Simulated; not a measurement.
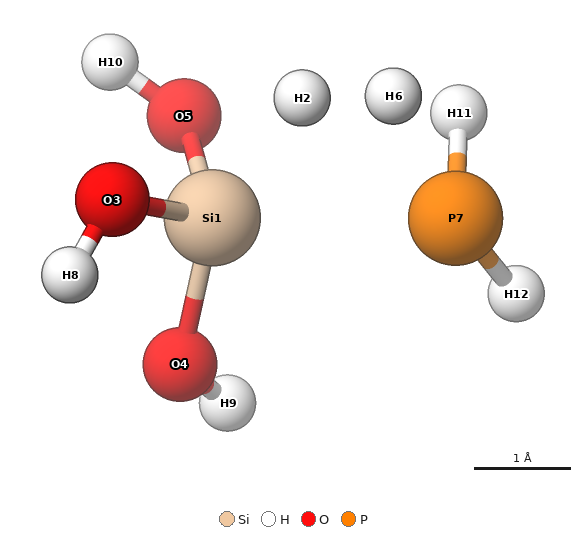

Figure 1. The structure as given in the input (ball-and-stick view, seen at a tilt; atoms are numbered from 1 in the order of the input). Bond lengths as drawn: H–O 0.95 to 0.96 Å, H–P 1.38 to 1.43 Å and O–Si 1.63 to 1.64 Å.

# Geometry relaxation, with input and output: SiPH₇O₃ (part 1 of 2)

The run: geometry relaxation of SiPH₇O₃. Method and program: UKS PBE0-D4/cc-pVDZ.

The input holds or restrains some coordinates. It belongs to a series of runs on one base structure; here: pulled along the bonds that form and break, towards end B. Figures and captions count atoms from 1; the log counts them from 0 in places.

## The program's output
```
The last accepted step is kept in [file] (removed where the run ends without a failure and the disk answers)
Engine: dft, aarch64-unknown-linux-gnu
Functional definition: PBE0
  parameter a = 0.25
  parameter kappa = 0.804
  parameter beta = 0.06672455060314922
  exchange = (1 - a)*pbe_x(kappa = kappa, mu = beta*pi^2/3) + a*exact_x
  correlation = pbe_c(beta = beta)
1198 factors; integrals over basis functions are off by at most 3.2e-4 eV
mean field evaluation 1: about -23399.4858 eV, gradient 5.3e1 eV
mean field evaluation 2: about -23388.2681 eV, gradient 7.6e1 eV
mean field evaluation 4: about -23408.7059 eV, gradient 2.3e0 eV
mean field evaluation 8: about -23408.7658 eV, gradient 3.4e-2 eV
mean field evaluation 16: about -23408.7658 eV, gradient 3.0e-5 eV
mean field -23408.76580239 eV, -860.2562762063 hartree, gradient 3.0e-5 eV, S^2 0.000000; 0 other end points of the search recorded, 0 dependent functions left out
the calculation of the forces begins
reference -23408.76582908 eV, -860.2562771875 hartree; 30, 30 occupied and 83, 83 virtual orbitals, 1198 factors
relax step   1: F+E_penalty+E_count = -23409.01121572 eV  Δ(F+E_penalty+E_count) = +0.000e0 eV  max|allowed force component| = 2.532e0 eV/Å  E_restraint = 25.32773520 eV  max|allowed force component, restraints' pulls added| = 2.599e1 eV/Å  Δτ_max = 0.0000 Å  (31 SCF iters, accepted)
  distance Si 0 - P 6 = 2.5421 Å
  distance H 5 - H 1 = 0.9746 Å
  distance Si 0 - H 1 = 1.8815 Å
  distance H 5 - P 6 = 1.8265 Å
these checks for a lower state are left out or cut short: starts, cluster_reference, orbital_swaps, neighbouring_geometries, increment
1198 factors; integrals over basis functions are off by at most 3.2e-4 eV
mean field -23409.55070371 eV, -860.2851207981 hartree, gradient 1.8e-5 eV, S^2 0.000000; 0 other end points of the search recorded, 0 dependent functions left out
[... from here on the field's lines of each further geometry are left out, up to the last ...]
relax step   2: F+E_penalty+E_count = -23409.79399426 eV  Δ(F+E_penalty+E_count) = -7.828e-1 eV  max|allowed force component| = 2.566e0 eV/Å  E_restraint = 11.68123839 eV  max|allowed force component, restraints' pulls added| = 1.437e1 eV/Å  Δτ_max = 0.1948 Å  (31 SCF iters, accepted)
relax step   3: F+E_penalty+E_count = -23409.73218805 eV  Δ(F+E_penalty+E_count) = +6.181e-2 eV  max|allowed force component| = 4.401e0 eV/Å  E_restraint = 3.36405295 eV  max|allowed force component, restraints' pulls added| = 8.486e0 eV/Å  Δτ_max = 0.1947 Å  (32 SCF iters, accepted)
relax step   4: F+E_penalty+E_count = -23410.07147096 eV  Δ(F+E_penalty+E_count) = -3.393e-1 eV  max|allowed force component| = 4.346e0 eV/Å  E_restraint = 0.31382521 eV  max|allowed force component, restraints' pulls added| = 3.225e0 eV/Å  Δτ_max = 0.1945 Å  (31 SCF iters, accepted)
relax step   5: F+E_penalty+E_count = -23410.74000308 eV  Δ(F+E_penalty+E_count) = -6.685e-1 eV  max|allowed force component| = 2.992e0 eV/Å  E_restraint = 0.09459734 eV  max|allowed force component, restraints' pulls added| = 1.406e0 eV/Å  Δτ_max = 0.1949 Å  (30 SCF iters, accepted)
relax step   6: F+E_penalty+E_count = -23411.05866569 eV  Δ(F+E_penalty+E_count) = -3.187e-1 eV  max|allowed force component| = 2.178e0 eV/Å  E_restraint = 0.11623748 eV  max|allowed force component, restraints' pulls added| = 8.092e-1 eV/Å  Δτ_max = 0.2000 Å  (29 SCF iters, accepted)
relax step   7: F+E_penalty+E_count = -23411.16302773 eV  Δ(F+E_penalty+E_count) = -1.044e-1 eV  max|allowed force component| = 1.794e0 eV/Å  E_restraint = 0.11937307 eV  max|allowed force component, restraints' pulls added| = 4.094e-1 eV/Å  Δτ_max = 0.2000 Å  (29 SCF iters, accepted)
relax step   8: F+E_penalty+E_count = -23411.17723216 eV  Δ(F+E_penalty+E_count) = -1.420e-2 eV  max|allowed force component| = 2.109e0 eV/Å  E_restraint = 0.11126704 eV  max|allowed force component, restraints' pulls added| = 3.079e-1 eV/Å  Δτ_max = 0.2000 Å  (29 SCF iters, accepted)
relax step   9: F+E_penalty+E_count = -23411.18465986 eV  Δ(F+E_penalty+E_count) = -7.428e-3 eV  max|allowed force component| = 2.075e0 eV/Å  E_restraint = 0.11481372 eV  max|allowed force component, restraints' pulls added| = 1.681e-1 eV/Å  Δτ_max = 0.0770 Å  (27 SCF iters, accepted)
the calculation of the forces begins
reference -23410.94164389 eV, -860.3362369069 hartree; 30, 30 occupied and 83, 83 virtual orbitals, 1198 factors
relax step  10: F+E_penalty+E_count = -23411.18639610 eV  Δ(F+E_penalty+E_count) = -1.736e-3 eV  max|allowed force component| = 2.047e0 eV/Å  E_restraint = 0.11440315 eV  max|allowed force component, restraints' pulls added| = 1.172e-1 eV/Å  Δτ_max = 0.0495 Å  (28 SCF iters, accepted)
```

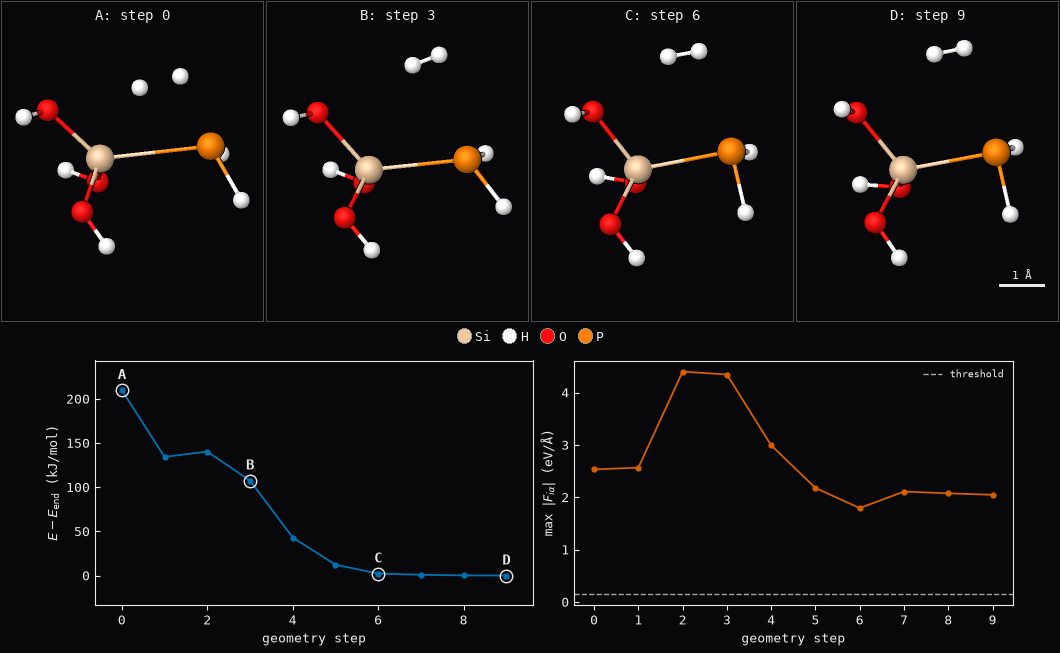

Figure 2. Frames of the restrained relaxation (ball-and-stick view, seen at a tilt) above the curves, on which the letters mark them (the first geometry is step 0 here and step 1 in the log).

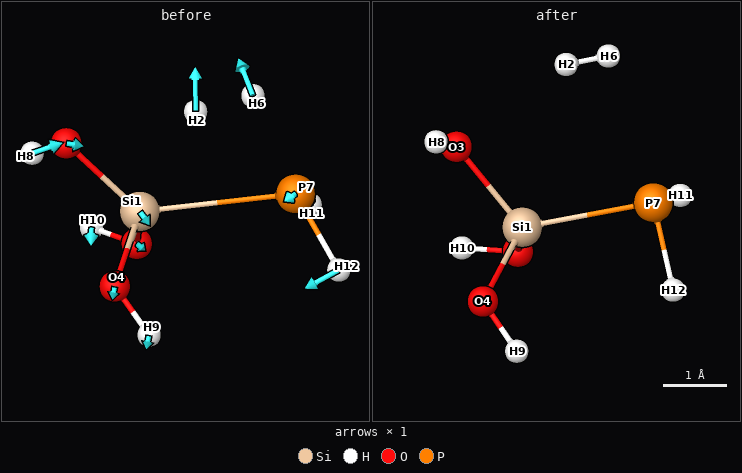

Figure 3. Before (left) and after (right) the restrained relaxation, at one scale (ball-and-stick view, seen at a tilt). The teal arrows give the displacements, at true length. After 9 geometry steps the energy has fallen by 209.9 kJ/mol. The largest force component goes from 2.5 to 2 eV/Å. The largest move after the best rigid fit is that of H2, 0.76 Å. By element the largest moves are H 0.76 Å, O 0.32 Å, Si 0.31 Å, P 0.29 Å. Distances before and after: Si1–P7 2.542 → 2.203 Å, H2–H6 0.975 → 0.704 Å, P7–H11 1.384 → 1.430 Å, Si1–O4 1.638 → 1.683 Å. New bonds form: H2–H6 (0.97 → 0.70 Å). Among the angles that change: Si1–P7–H12 114.3° → 92.7°, O3–Si1–P7 127.2° → 115.3°, Si1–O5–H10 120.0° → 112.5°. (Atoms are counted from 1 in the order of the input.)

```
  distance Si 0 - P 6 = 2.2027 Å
  distance H 5 - H 1 = 0.7038 Å
  distance Si 0 - H 1 = 2.7271 Å
  distance H 5 - P 6 = 2.6861 Å
1198 factors; integrals over basis functions are off by at most 5.8e-4 eV
mean field -23410.94161785 eV, -860.3362359498 hartree, gradient 6.9e-5 eV, S^2 0.000000; 1 other end points of the search recorded, 0 dependent functions left out
the calculation of the forces begins
reference -23410.94164389 eV, -860.3362369069 hartree; 30, 30 occupied and 83, 83 virtual orbitals, 1198 factors
Total energy: -23411.18642214 eV, -860.3452323417 hartree
Atom 0 at    -0.379354     0.268608     0.261415 Å, force    -0.456879     0.395803     0.620608 eV/Å
Atom 1 at     0.977904    -2.093337     0.134257 Å, force    -1.875962    -0.065633     1.542481 eV/Å
Atom 2 at    -0.879315    -1.128387     1.039827 Å, force     0.001724    -0.023513     0.022895 eV/Å
Atom 3 at    -1.812030     1.127167     0.052177 Å, force     0.018075    -0.027979    -0.024514 eV/Å
Atom 4 at     0.709612     1.012919     1.287285 Å, force     0.007616    -0.047679     0.014436 eV/Å
Atom 5 at     1.531754    -2.126454    -0.298780 Å, force     2.047244    -0.265603    -1.452244 eV/Å
Atom 6 at     0.585442    -0.036061    -1.695118 Å, force     0.262246     0.036187    -0.728803 eV/Å
Atom 7 at    -1.743118    -1.443542     0.747220 Å, force    -0.002436    -0.001773    -0.002916 eV/Å
Atom 8 at    -1.728816     1.932303    -0.472471 Å, force     0.009009    -0.023303     0.020331 eV/Å
Atom 9 at     0.446069     0.949293     2.215554 Å, force     0.004338     0.016568    -0.013886 eV/Å
Atom 10 at     1.901462     0.203902    -1.189622 Å, force    -0.009705    -0.004886    -0.006380 eV/Å
Atom 11 at     0.390490     1.333689    -2.081845 Å, force    -0.005270     0.011811     0.007993 eV/Å
Dipole moment:    -0.191659     0.206837     0.007188 e Å
```

## Trajectory as extended XYZ (Å, eV, eV/Å), 10 frames, from step=1 to step=10
```
12
Properties=species:S:1:pos:R:3:forces:R:3 step=1 energy=-23409.01122
Si   -0.4251    0.0099    0.4284    0.6165   0.9887  -2.5323
H     0.8262   -1.3565    0.1012    2.0424  -1.5694  -1.6992
O    -1.1175   -1.2244    1.2380    0.2199  -1.2206   0.6590
O    -1.7354    0.9038    0.0202   -1.4003   0.3689   0.0539
O     0.5904    0.8513    1.3827    1.0700   0.6520   0.4128
H     1.2852   -1.5663   -0.7325   -0.9162  -0.3116   2.4687
P     0.8599   -0.1183   -1.7613   -1.8943   0.1538   0.5045
H    -2.0685   -1.2935    1.1808   -0.4973   0.0726  -0.1661
H    -1.6313    1.6949   -0.5029    0.2090   0.2670  -0.2665
H     0.6367    0.6585    2.3177   -0.1045  -0.1573   0.3795
H     1.9850    0.3726   -1.1218    0.8011   0.2547   0.7407
H     0.7945    1.0681   -2.5506   -0.1464   0.5011  -0.5550
12
Properties=species:S:1:pos:R:3:forces:R:3 step=2 energy=-23409.79399
Si   -0.4601    0.0814    0.3938    1.6272  -0.4797  -1.0790
H     0.9571   -1.4874    0.0406    0.2537  -0.6217   0.8055
O    -1.1116   -1.2128    1.2249    0.6212  -0.3068  -0.0764
O    -1.7635    0.9236    0.0162   -2.5660   0.9377  -0.0107
O     0.5939    0.8611    1.3809    0.7897   0.3405   0.2672
H     1.3018   -1.6846   -0.6063    0.3061  -0.5554  -0.0272
P     0.7752   -0.0080   -1.7561   -0.3499  -1.8587   1.2161
H    -2.0690   -1.2940    1.1809   -0.1369   0.0921  -0.2192
H    -1.6349    1.7025   -0.5076    0.0779   0.6817  -0.5173
H     0.6350    0.6557    2.3181   -0.1870  -0.1479   0.1505
H     1.9843    0.3731   -1.1197    0.1689  -0.0687   0.1593
H     0.7920    1.0896   -2.5657   -0.6049   1.9870  -0.6690
12
Properties=species:S:1:pos:R:3:forces:R:3 step=3 energy=-23409.73219
Si   -0.4916    0.1712    0.3407    2.6599  -2.0820   0.8838
H     1.0719   -1.6446    0.0397   -1.9886   0.9656   4.4009
O    -1.0938   -1.1933    1.2015    0.5632   0.6098  -0.7820
O    -1.8119    0.9568    0.0110   -3.4035   1.4872  -0.1439
O     0.6016    0.8686    1.3776    0.4199   0.2242  -0.0848
H     1.3704   -1.8385   -0.5187    2.2341  -1.5988  -3.9270
P     0.6819    0.0932   -1.7299    0.8256  -2.7905   1.6781
H    -2.0602   -1.2912    1.1759    0.3541   0.1469  -0.2630
H    -1.6468    1.7222   -0.5194   -0.1363   0.9416  -0.6535
H     0.6289    0.6510    2.3166   -0.3022  -0.1716  -0.0973
H     1.9770    0.3669   -1.1251   -0.5422  -0.2184  -0.2265
H     0.7727    1.1378   -2.5701   -0.6841   2.4860  -0.7846
```

The PBE0-D4/cc-pVDZ relaxation behind this (12 atoms in its input) took 52 s of wall time on 4 threads of Arm Neoverse N1, with a peak memory of 0.39 GiB. Command: `dft run input.yaml --threads 4 --pin off --max-ram 5120MiB --backend cpu --events-out ev --progress --plain --runs-dir out`. The host was shared, so the time is rough. The program was a development build.
